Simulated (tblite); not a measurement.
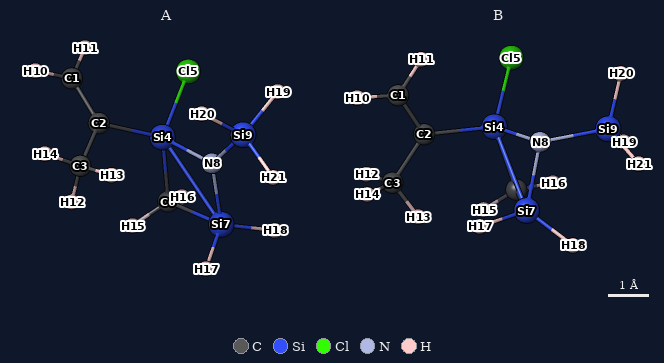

Two geometries of C$_{4}$H$_{12}$ClNSi$_{3}$, drawn at one scale. One is the start of a relaxation, the other its converged end. The picture is a ball-and-stick view, seen at a tilt.

Level of theory: GFN2-xTB geometry optimisation, gas phase in tblite. 

Which of the two is the end point?

Structure A is the relaxed one. The energy falls by 141.7 kJ/mol in 250 geometry steps. The largest move after the best rigid fit is that of H20, 2.86 Å. By element the largest moves are H 2.86 Å, Si 1.42 Å, C 1.38 Å, N 0.92 Å, Cl 0.55 Å. Near-neighbour distances that change, for instance: Si4–Si7 2.450 → 2.661 Å, Si4–Cl5 2.099 → 2.018 Å, N8–Si9 1.784 → 1.732 Å, C2–Si4 1.839 → 1.885 Å. Bond angles that change, for instance: C2–Si4–Si7 97.7° → 125.8°, Cl5–Si4–Si7 147.9° → 122.8°, Si7–N8–Si9 108.6° → 132.1°. Among other motions, torsion angles change about C2–Si4 by about 55°, C2–C3 by about 40°. The run took 3.5 s on 1 thread of Arm Neoverse V1, on a shared host.
